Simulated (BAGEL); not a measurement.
# GeCl2 (SMILES Cl[Ge]Cl): HF/6-31G(d) (density fitting with cc-pvqz-jkfit, spherical functions)

Aim: the vertical ionisation energy of GeCl2 at HF/6-31G* (density fitting with cc-pvqz-jkfit, spherical functions), from 2 runs. 

The calculation is run with BAGEL 1.2.2.

1 further run of the same task is left out (set aside as unsound or not needed).

**1. The molecule**

GeCl2: 3 atoms, total charge 0, spin state singlet. As SMILES, `Cl[Ge]Cl`. The coordinates come from a PBE0-D4/def2-TZVP relaxation.

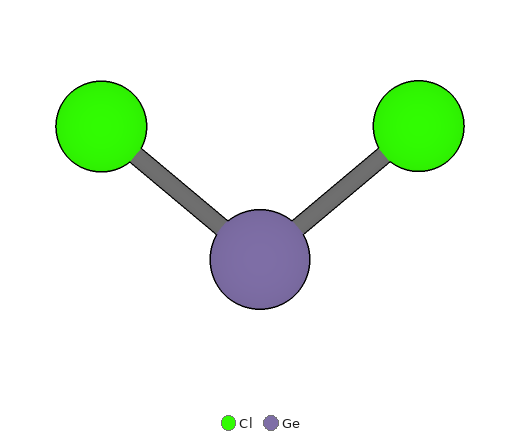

Viewed from a chosen angle; chlorine green, germanium purple.

**2. A single-point energy at HF/6-31G(d) (density fitting with cc-pvqz-jkfit, spherical functions)**

calc.json

```json
{ "bagel" : [

{
  "title" : "molecule",
  "basis" : "6-31gs.json",
  "df_basis" : "cc-pvqz-jkfit",
  "angstrom" : true,
  "geometry" : [
    { "atom" : "Cl", "xyz" : [      -0.065420,      -1.681680,       0.422740 ] },
    { "atom" : "Ge", "xyz" : [      -0.421210,       0.067170,      -0.832020 ] },
    { "atom" : "Cl", "xyz" : [       0.486630,       1.614500,       0.409270 ] }
  ]
},

{
  "title" : "hf",
  "charge" : 0
},

{
  "title" : "print",
  "file" : "orbitals.molden",
  "orbitals" : true
}

]}
```

The basis set 6-31G* is read from a file made from the Basis Set Exchange's data (not shown).

Run with:

```bash
$ BAGEL_NUM_THREADS=1 BAGEL calc.json > calc.out
```

Log:

```text
* using 1 threads per process

  ===============================================================
  ===============================================================

  *** Geometry ***

  { "atom" : "Cl", "xyz" : [     -0.123626,     -3.177915,      0.798863 ] },
  { "atom" : "Ge", "xyz" : [     -0.795972,      0.126933,     -1.572290 ] },
  { "atom" : "Cl", "xyz" : [      0.919597,      3.050963,      0.773408 ] },

  Number of auxiliary basis functions:      514

  Since a DF basis is specified, we compute 2- and 3-index integrals:
    o Being stored without compression. Storage requirement is 0.019 GB

  Number of basis functions:       68
  Number of electrons      :       66

    * METHOD: MOLECULE                             0.33

  *** RHF ***

  === Nuclear Repulsion ===
   309.6694478772

      * DIIS with orbital gradients will be used.

  === RHF iteration (6-31gs.json) ===
      0      -2994.05409460          0.00828366           0.10
      1      -2994.11000983          0.00467634           0.09
      2      -2994.12397809          0.00083917           0.10
      3      -2994.12479462          0.00037829           0.09
      4      -2994.12500377          0.00008698           0.09
      5      -2994.12501914          0.00002309           0.09
      6      -2994.12502024          0.00000577           0.10
      7      -2994.12502027          0.00000163           0.09
      8      -2994.12502027          0.00000059           0.09
      9      -2994.12502027          0.00000017           0.09
     10      -2994.12502027          0.00000004           0.09
     11      -2994.12502027          0.00000001           0.09
     12      -2994.12502027          0.00000001           0.09
    * SCF iteration converged.

    * Permanent dipole moment:
           (    0.441859,    -0.070615,     0.872853) a.u.

    * METHOD: HF                                   1.47

    * METHOD: PRINT                                0.02

  ===============================================================
```

Wall time 2.3 s (1 thread of AMD EPYC 7R43 (Zen 3), shared host); peak memory 0.11 GiB.

**3. The doublet cation, same level**

input.json

```json
{ "bagel" : [

{
  "title" : "molecule",
  "basis" : "6-31gs.json",
  "df_basis" : "cc-pvqz-jkfit",
  "angstrom" : true,
  "geometry" : [
    { "atom" : "Cl", "xyz" : [   -0.065420,   -1.681680,    0.422740 ] },
    { "atom" : "Ge", "xyz" : [   -0.421210,    0.067170,   -0.832020 ] },
    { "atom" : "Cl", "xyz" : [    0.486630,    1.614500,    0.409270 ] }
  ]
},
{
  "title" : "uhf",
  "charge" : 1,
  "nopen" : 1
},
{
  "title" : "print",
  "file" : "orbitals.molden",
  "orbitals" : true
}

]}
```

The basis set 6-31G* is read from a file made from the Basis Set Exchange's data (not shown).

Run with:

```bash
$ BAGEL_NUM_THREADS=1 BAGEL input.json > input.out
```

Log:

```text
* using 1 threads per process

  ===============================================================
  ===============================================================

  *** Geometry ***

  { "atom" : "Cl", "xyz" : [     -0.123626,     -3.177915,      0.798863 ] },
  { "atom" : "Ge", "xyz" : [     -0.795972,      0.126933,     -1.572290 ] },
  { "atom" : "Cl", "xyz" : [      0.919597,      3.050963,      0.773408 ] },

  Number of auxiliary basis functions:      514

  Since a DF basis is specified, we compute 2- and 3-index integrals:
    o Being stored without compression. Storage requirement is 0.019 GB

  Number of basis functions:       68
  Number of electrons      :       66

    * METHOD: MOLECULE                             0.45

  *** Open-shell HF ***

  === Nuclear Repulsion ===
   309.6694478772

      * DIIS with orbital gradients will be used.

  === UHF iteration (6-31gs.json) ===
      0      -2993.64866703          0.02123917           0.21
      1      -2993.73119409          0.01522357           0.21
      2      -2993.75479237          0.00971735           0.20
      3      -2993.76553994          0.00105100           0.19
      4      -2993.76620394          0.00047054           0.19
      5      -2993.76650659          0.00010123           0.26
      6      -2993.76653156          0.00003939           0.19
      7      -2993.76653659          0.00002866           0.19
      8      -2993.76654002          0.00001613           0.21
      9      -2993.76654087          0.00000681           0.20
     10      -2993.76654099          0.00000277           0.19
     11      -2993.76654101          0.00000115           0.19
     12      -2993.76654101          0.00000037           0.19
     13      -2993.76654102          0.00000017           0.22
     14      -2993.76654102          0.00000009           0.28
     15      -2993.76654102          0.00000006           0.24
     16      -2993.76654102          0.00000003           0.19
     17      -2993.76654102          0.00000002           0.20
     18      -2993.76654102          0.00000001           0.19
     19      -2993.76654102          0.00000001           0.19
    * SCF iteration converged.

    * S^2 (UHF) is 0.7888

    * Permanent dipole moment:
           (    0.612808,    -0.097747,     1.210487) a.u.

    * METHOD: UHF                                  4.45

    * METHOD: PRINT                                0.03

  ===============================================================
```

It took 5.7 s on 1 thread of AMD EPYC 7R43 (Zen 3), shared host; peak memory 0.11 GiB.

**4. Results**

At HF/6-31G* (density fitting with cc-pvqz-jkfit, spherical functions):

```
                                          quantity           value
                       singlet GeCl2: total energy  -2994.12502 Eh
                      singlet GeCl2: dipole moment          2.49 D
                        singlet GeCl2: HOMO energy       -10.60 eV
                        singlet GeCl2: LUMO energy        -0.20 eV
                      singlet GeCl2: HOMO–LUMO gap        10.39 eV
                      doublet cation: total energy  -2993.76654 Eh
                              doublet cation: ⟨S²⟩           0.789
vertical ionisation energy (to the doublet cation)        9.755 eV
```

Removing an electron at fixed nuclei costs 9.75 eV (225 kcal/mol). The negative HOMO energy of the first species, 10.60 eV, lies 0.84 eV above that difference.
